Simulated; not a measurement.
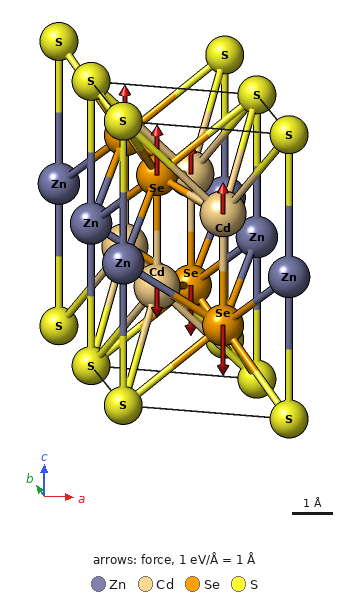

Starting geometry of solid ZnCd₂Se₂S (a generated structure, set up in P-3m1) (coarse preliminary run) with the computed forces as red arrows. The picture is a ball-and-stick view of the cell of the calculation, repeated 1 × 2 × 1 with one cell outlined, seen slightly off an axis.

Method: DFT PBE, scalar-relativistic, plane waves, PAW. Settings: plane-wave cutoff 420 eV; k-point mesh 6 × 6 × 4; occupations gaussian; smearing width 0.1 eV; no spin polarisation; cell and atoms relaxed; force threshold 0.04 eV/Å; at most 70 steps.

Is this structure relaxed? If not, where do the atoms go?

Answer. It isn't relaxed: the largest force vector, on Se atoms, is 1.33 eV/Å. The final displacements have little in common with the starting forces (cosine between the two patterns 0.14). After 16 accepted moves (20 points after the start) the energy has fallen by 4.523 eV per cell of the calculation. The largest force component goes from 1.3 to 0.0075 eV/Å. The pressure goes from 7.18 to −0.03 GPa. The line search rejected the trial steps at points 13, 18 of the run, counted from 0. At 2 points the geometry stayed and the basis and grid were re-selected for the new cell (energy shift of 98.8 meV per cell of the calculation at most each time). The largest moves relative to the cell, 1.70 Å, are those of Cd atoms. By element the largest moves are Cd 1.70 Å, Se 0.75 Å. S and Zn stay in place. The drawn cell changes as follows: a = b 4.453 → 3.904 Å (−12.3 %), c 7.398 → 9.642 Å (+30.3 %); the volume changes by +0.2 %. Among the contacts that change: Cd–Se 2.899 → 4.730 Å, S–Zn 3.699 → 4.821 Å, Cd–S 3.600 → 2.753 Å, S–Se 3.244 → 4.022 Å. Near contacts open: Cd–Se (2.90 → 4.73 Å). Bond angles that change, for instance: Se–Cd–Se 115.8° → 86.3°, Cd–Se–Cd 115.8° → 86.3°. The space group stays P-3m1 (No. 164). The run took 11 min on 1 thread of AMD EPYC 7571 (shared host), peak memory 0.56 GiB.
